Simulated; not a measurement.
**Run report: C2H6B2, molecular dynamics (part 6 of 6)**

C2H6B2; RKS PBE-D4/STO-3G. It belongs to a series of runs on one base structure; here: dynamics from the start.

Geometry of the input (Å):
```
B  -1.1685  1.6044  -0.2832
C  0.0044  0.6753  0.1300
C  0.0190  -0.6821  -0.1404
B  1.1835  -1.6156  0.2868
H  -2.0870  1.1472  -0.8677
H  -1.1537  2.7551  -0.0196
H  0.8835  1.0817  0.6728
H  -0.8602  -1.0876  -0.6835
H  1.1507  -2.7725  0.0530
H  2.1115  -1.1571  0.8549
```

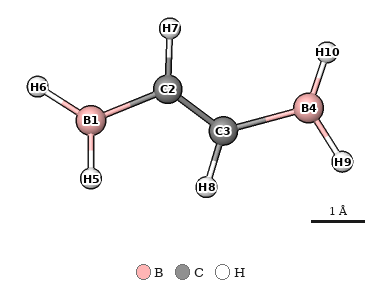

*The geometry at step 276 of the log (ball-and-stick view, seen at a tilt; atoms are numbered from 1 in the order of the input).*

## Trajectory as extended XYZ, continued
```
10
Properties=species:S:1:pos:R:3:forces:R:3 step=247 time_fs=61.8 energy=-3473.74276 temperature=777.2
B    -1.1623    1.6263   -0.0817   -0.5784   0.3072  -0.0963
C     0.1242    0.6639   -0.2693    0.6340   1.9230  -1.5776
C    -0.0247   -0.6755   -0.0291    0.8840  -0.7794   0.7226
B     1.1875   -1.6525    0.1198    0.6304  -0.4871  -0.1115
H    -2.0660    1.3597    0.7797    1.7514   0.3434  -1.4790
H    -1.3527    2.6127   -0.8303    0.3899  -1.3589   1.0757
H     1.1250    0.9830   -0.8213   -1.9353  -0.2559   1.4529
H    -1.0163   -0.9195    0.3580   -0.5029  -0.6432   0.3388
H     1.1410   -2.7078    0.7122   -0.4267   0.7623  -0.3275
H     2.3036   -1.3756   -0.2521   -0.8465   0.1886   0.0018
10
Properties=species:S:1:pos:R:3:forces:R:3 step=251 time_fs=62.8 energy=-3473.88215 temperature=827.0
B    -1.1779    1.6343   -0.0829   -0.0330  -0.3736   0.2119
C     0.1132    0.6607   -0.2725   -0.5469   1.8707  -1.1136
C    -0.0317   -0.6816   -0.0328    0.6052  -0.7025   0.9930
B     1.1954   -1.6654    0.1150    0.4308   0.0817  -0.5213
H    -2.0479    1.3661    0.7834    1.3858   0.2943  -1.2739
H    -1.3649    2.6050   -0.8043    0.3010  -0.8571   0.6513
H     1.0638    1.0143   -0.8032   -0.8565  -0.1832   0.8993
H    -1.0421   -0.9017    0.3749    0.2246  -0.6589   0.0573
H     1.1208   -2.7022    0.7019   -0.3387   0.3538  -0.0693
H     2.3221   -1.4132   -0.2844   -1.1724   0.1747   0.1653
10
Properties=species:S:1:pos:R:3:forces:R:3 step=255 time_fs=63.8 energy=-3473.94577 temperature=925.6
B    -1.1912    1.6416   -0.0834    0.8394  -1.4496   0.5071
C     0.1010    0.6607   -0.2748   -2.0126   1.3524  -0.3791
C    -0.0389   -0.6880   -0.0332    0.7715  -0.3642   0.9925
B     1.2037   -1.6797    0.1089    0.0285   0.9506  -0.9622
H    -2.0163    1.3687    0.7694    0.6892   0.1593  -0.6974
H    -1.3708    2.5803   -0.7695    0.1159   0.1692  -0.1207
H     1.0004    1.0463   -0.7773    0.5488   0.0911   0.1438
H    -1.0569   -0.8939    0.3864    0.5276  -0.7119  -0.0692
H     1.0930   -2.6818    0.6951   -0.2608  -0.3800   0.3436
H     2.3303   -1.4506   -0.3129   -1.2475   0.1831   0.2416
10
Properties=species:S:1:pos:R:3:forces:R:3 step=259 time_fs=64.8 energy=-3473.80229 temperature=869.7
B    -1.2038    1.6472   -0.0845    1.9503  -2.9166   0.8814
C     0.0864    0.6625   -0.2759   -3.2173   0.6789   0.2814
C    -0.0473   -0.6946   -0.0315    1.2313   0.0924   0.8691
B     1.2132   -1.6954    0.1056   -0.4849   1.8506  -1.3385
H    -1.9832    1.3686    0.7444   -0.2486  -0.0888   0.1864
H    -1.3766    2.5484   -0.7273   -0.1518   1.7387  -1.2584
H     0.9479    1.0843   -0.7464    1.7521   0.3833  -0.5222
H    -1.0621   -0.8891    0.4023    0.5433  -0.7904  -0.1244
H     1.0540   -2.6611    0.6975   -0.1504  -1.0624   0.7144
H     2.3328   -1.4746   -0.3364   -1.2240   0.1144   0.3108
10
Properties=species:S:1:pos:R:3:forces:R:3 step=264 time_fs=66.0 energy=-3473.52689 temperature=710.4
B    -1.2188    1.6513   -0.0840    3.0140  -4.6843   1.5277
C     0.0657    0.6649   -0.2747   -3.0857   0.5198   0.2383
C    -0.0552   -0.7021   -0.0313    1.5928   0.4561   0.7616
B     1.2260   -1.7159    0.1006   -1.5563   2.2024  -1.1788
H    -1.9513    1.3696    0.7363   -1.1358  -0.3399   1.0126
H    -1.3772    2.5239   -0.6784   -0.4905   3.6653  -2.5702
H     0.9183    1.1424   -0.7167    1.6947   0.1116  -0.5119
H    -1.0695   -0.8924    0.4159    0.6511  -0.8209  -0.2367
H     1.0041   -2.6453    0.7281    0.0961  -1.1524   0.7108
H     2.3162   -1.5000   -0.3681   -0.7804   0.0423   0.2466
10
Properties=species:S:1:pos:R:3:forces:R:3 step=268 time_fs=67.0 energy=-3473.52938 temperature=747.0
B    -1.2276    1.6505   -0.0810    2.9203  -4.2824   1.2536
C     0.0470    0.6660   -0.2731   -1.9832   0.7742  -0.2336
C    -0.0601   -0.7102   -0.0324    1.6259   0.7155   0.7926
B     1.2333   -1.7310    0.0996   -2.9266   1.7791  -0.5093
H    -1.9364    1.3675    0.7532   -1.3085  -0.3341   1.1217
H    -1.3833    2.5399   -0.6679   -0.4390   3.2857  -2.2805
H     0.9157    1.1899   -0.7039    0.7622  -0.5715  -0.0745
H    -1.0768   -0.9029    0.4276    0.8617  -0.7804  -0.3919
H     0.9631   -2.6491    0.7575    0.3963  -0.6982   0.3637
H     2.2825   -1.5272   -0.3872    0.0908   0.1120  -0.0419
10
Properties=species:S:1:pos:R:3:forces:R:3 step=272 time_fs=68.0 energy=-3473.59456 temperature=785.9
B    -1.2359    1.6471   -0.0772    2.1786  -2.6499   0.5798
C     0.0265    0.6679   -0.2716   -0.7031   0.9216  -0.6882
C    -0.0649   -0.7184   -0.0319    1.9909   1.0153   0.6688
B     1.2392   -1.7441    0.0997   -4.5726   1.3016   0.3752
H    -1.9348    1.3588    0.7809   -1.0740  -0.1644   0.7699
H    -1.3979    2.5824   -0.6785   -0.1805   1.5825  -1.1490
H     0.9250    1.2251   -0.6986   -0.2981  -1.2586   0.3740
H    -1.0686   -0.9259    0.4369    0.6589  -0.7347  -0.3788
H     0.9272   -2.6549    0.7833    0.6902  -0.2698   0.0086
H     2.2429   -1.5522   -0.3957    1.3097   0.2564  -0.5603
10
Properties=species:S:1:pos:R:3:forces:R:3 step=276 time_fs=69.0 energy=-3473.53579 temperature=780.5
B    -1.2456    1.6393   -0.0735    1.2613  -0.6339  -0.0860
C     0.0061    0.6699   -0.2688    0.3396   0.8695  -0.9925
C    -0.0659   -0.7251   -0.0315    2.5323   1.2513   0.4519
B     1.2423   -1.7551    0.1004   -5.7998   0.8570   1.1808
H    -1.9382    1.3492    0.8151   -0.7340   0.0307   0.2699
H    -1.4202    2.6455   -0.6977    0.1408  -0.4800   0.1269
H     0.9343    1.2511   -0.6884   -1.0792  -1.7187   0.6508
H    -1.0462   -0.9595    0.4387    0.1298  -0.7035  -0.2264
H     0.9033   -2.6677    0.8047    0.9210   0.1566  -0.3527
H     2.2168   -1.5711   -0.3952    2.2883   0.3710  -1.0226
10
Properties=species:S:1:pos:R:3:forces:R:3 step=280 time_fs=70.0 energy=-3473.40059 temperature=736.1
B    -1.2527    1.6309   -0.0688    0.3937   0.9896  -0.3339
C    -0.0106    0.6735   -0.2648    0.7739   0.2420  -1.0103
C    -0.0660   -0.7341   -0.0287    2.6697   1.6162   0.3318
B     1.2403   -1.7644    0.1035   -5.6511   0.7870   1.2921
H    -1.9442    1.3410    0.8511   -0.3674   0.2143  -0.2902
H    -1.4388    2.7185   -0.7143    0.3914  -2.1192   1.0450
H     0.9289    1.2587   -0.6750   -1.2674  -1.7937   0.6710
H    -1.0302   -1.0005    0.4463   -0.0950  -0.5692  -0.2124
H     0.8888   -2.6705    0.8301    1.0416   0.3517  -0.5597
H     2.2171   -1.5859   -0.4007    2.1107   0.2814  -0.9334
10
Properties=species:S:1:pos:R:3:forces:R:3 step=284 time_fs=71.0 energy=-3473.32920 temperature=706.5
B    -1.2619    1.6226   -0.0658   -0.3695   1.8596   0.0504
C    -0.0242    0.6802   -0.2602    0.5920  -0.7592  -0.7824
C    -0.0626   -0.7408   -0.0279    2.0863   1.7672   0.4920
B     1.2332   -1.7733    0.1066   -4.1261   1.2620   0.5308
H    -1.9609    1.3487    0.8957    0.1286   0.3536  -1.0063
H    -1.4524    2.7668   -0.7254    0.4909  -2.9400   1.4353
H     0.9066    1.2516   -0.6573   -0.9072  -1.5010   0.4860
H    -1.0287   -1.0516    0.4479    0.2674  -0.2096  -0.4564
H     0.8806   -2.6602    0.8453    1.0091   0.1742  -0.4813
H     2.2421   -1.5906   -0.4193    0.8286  -0.0068  -0.2680
10
Properties=species:S:1:pos:R:3:forces:R:3 step=288 time_fs=72.0 energy=-3473.29057 temperature=594.2
B    -1.2717    1.6161   -0.0632   -0.8577   2.2165   0.5544
C    -0.0358    0.6868   -0.2565   -0.1822  -1.9969  -0.3341
C    -0.0575   -0.7471   -0.0278    1.3664   1.8922   0.6325
B     1.2216   -1.7811    0.1121   -2.4312   1.9892  -0.5112
H    -1.9772    1.3661    0.9329    0.4837   0.3629  -1.5126
H    -1.4650    2.7817   -0.7188    0.5204  -3.1590   1.4589
H     0.8704    1.2349   -0.6359    0.0191  -0.8827   0.0988
H    -1.0323   -1.1015    0.4349    0.6473   0.1633  -0.6502
H     0.8774   -2.6415    0.8514    0.8402  -0.3045  -0.1267
H     2.2678   -1.5910   -0.4391   -0.4059  -0.2810   0.3902
10
Properties=species:S:1:pos:R:3:forces:R:3 step=292 time_fs=73.0 energy=-3473.27071 temperature=615.8
B    -1.2828    1.6103   -0.0608   -1.1076   2.2253   1.0638
C    -0.0478    0.6900   -0.2521   -1.3429  -3.2776   0.2289
C    -0.0507   -0.7519   -0.0285    0.8156   1.9652   0.7024
B     1.2102   -1.7866    0.1164   -0.9749   2.5171  -1.4111
H    -1.9924    1.3897    0.9614    0.7194   0.2828  -1.8359
H    -1.4746    2.7647   -0.7005    0.4957  -2.9740   1.2636
H     0.8319    1.2041   -0.6151    1.3614   0.0277  -0.4464
H    -1.0283   -1.1402    0.4141    0.7476   0.3775  -0.6778
H     0.8835   -2.6340    0.8512    0.6476  -0.6798   0.2018
H     2.2916   -1.5947   -0.4619   -1.3620  -0.4641   0.9106
10
Properties=species:S:1:pos:R:3:forces:R:3 step=296 time_fs=74.0 energy=-3473.28767 temperature=766.4
B    -1.2915    1.6036   -0.0578   -1.1918   1.9636   1.5521
C    -0.0615    0.6889   -0.2481   -2.4678  -4.3911   0.7844
C    -0.0446   -0.7543   -0.0285    0.5506   1.8549   0.6855
B     1.1995   -1.7896    0.1210    0.1924   2.9613  -2.0903
H    -2.0010    1.4250    0.9814    0.8423   0.1076  -1.9642
H    -1.4791    2.7188   -0.6785    0.4145  -2.3814   0.8640
H     0.8017    1.1611   -0.6026    2.7108   0.9546  -0.9986
H    -1.0106   -1.1798    0.3895    0.5012   0.4923  -0.5564
H     0.9117   -2.6232    0.8624    0.3928  -1.0208   0.5305
H     2.3075   -1.6027   -0.4761   -1.9449  -0.5409   1.1931
10
Properties=species:S:1:pos:R:3:forces:R:3 step=300 time_fs=75.0 energy=-3473.41143 temperature=989.7
B    -1.2989    1.5972   -0.0521   -1.0071   1.0450   2.1355
C    -0.0772    0.6824   -0.2417   -2.3319  -4.5566   0.8103
C    -0.0367   -0.7548   -0.0286    0.4891   1.5686   0.6470
B     1.1911   -1.7898    0.1246    1.1071   3.1407  -2.5029
H    -2.0058    1.4596    0.9861    0.8151  -0.0973  -1.8357
H    -1.4718    2.6481   -0.6466    0.2071  -1.0987   0.0868
H     0.7955    1.1287   -0.5953    2.8186   1.1905  -1.0388
H    -0.9811   -1.2203    0.3593   -0.0001   0.5064  -0.3477
H     0.9504   -2.6200    0.8762    0.1999  -1.1237   0.6803
H     2.3158   -1.6084   -0.4913   -2.2978  -0.5748   1.3654
```

## Results in brief

| quantity | value |
| --- | --- |
| outcome | finished |
| mean temperature over the second half | 681 K |
| trajectory | 300 steps, 75 fs |
| ensemble | nvt_langevin |
| temperature in the input | 700.0 K |
| time step | 0.25 fs |
| potential energy (last step) | −3473.4114 eV |
| mean-field energy (last step) | −3473.2645 eV |
| largest force (length of the vector) (last step) | 5.182 eV/Å |
| wall time | 3.7 min |
| peak memory | 0.08 GiB |

## Notes

So short a trajectory is not equilibrated. The logged temperature at the start can lie below the typed one, since it is counted over all degrees of freedom.

Hardware used: one thread of Arm Neoverse V2. The host was shared, and the program was a development build.
